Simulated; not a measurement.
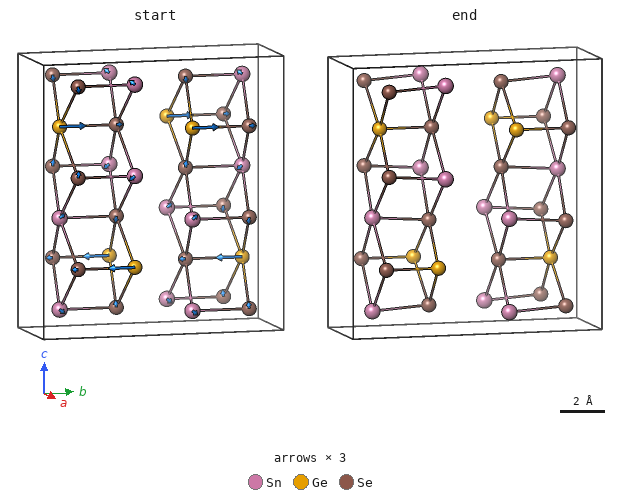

The structure of crystalline Sn2GeSe3 (a generated structure, set up in Cmcm) (coarse preliminary run) before (left) and after (right) a relaxation, at one scale. The blue arrows give the displacements (the part carried along by the change of the cell is left out), 3 times their true length.

Style: ball-and-stick. Shown: the conventional cell (2 times the calculation's cell), slightly off an axis. Lengths and directions refer to the drawn axes.

All numbers below come from DFT PBE, scalar-relativistic, plane waves, PAW. Set-up: plane-wave cutoff 420 eV; k-point mesh 4 × 4 × 2; occupations gaussian; smearing width 0.1 eV; no spin polarisation; cell and atoms relaxed; force threshold 0.04 eV/Å; at most 70 steps.

Summarise the run.

The largest moves relative to the cell, 0.44 Å, are those of Ge atoms. Largest moves by element: Ge 0.44 Å, Sn 0.12 Å, Se 0.12 Å. The volume changes by +0.1 %, with a 4.282 → 4.188 Å (−2.2 %), b 11.629 → 12.053 Å (+3.6 %), c 12.869 → 12.705 Å (−1.3 %). Near-neighbour distances that change, for instance: Ge–Se 2.744 → 2.518 Å, Ge–Se 3.043 → 2.897 Å, Se–Sn 3.043 → 3.018 Å, Se–Sn 2.744 → 2.739 Å. Bond angles that change, for instance: Sn–Se–Sn 169.5° → 177.2°, Se–Sn–Se 169.5° → 174.6°, Sn–Se–Sn 95.3° → 91.0°. The space group stays Cmcm (No. 63). Over 4 accepted moves (5 points after the start) the energy falls by 47.3 meV per atom. The largest force component goes from 1.1 to 0.02 eV/Å. The pressure goes from −2.30 to 0.01 GPa. At 1 point the geometry stayed and the basis and grid were re-selected for the new cell (energy shift of less than 0.05 meV per atom at most each time). The run took 5.8 min on 1 thread of Intel(R) Xeon(R) Processor @ 2.50GHz (Skylake/Cascade Lake) (shared host), peak memory 0.87 GiB.
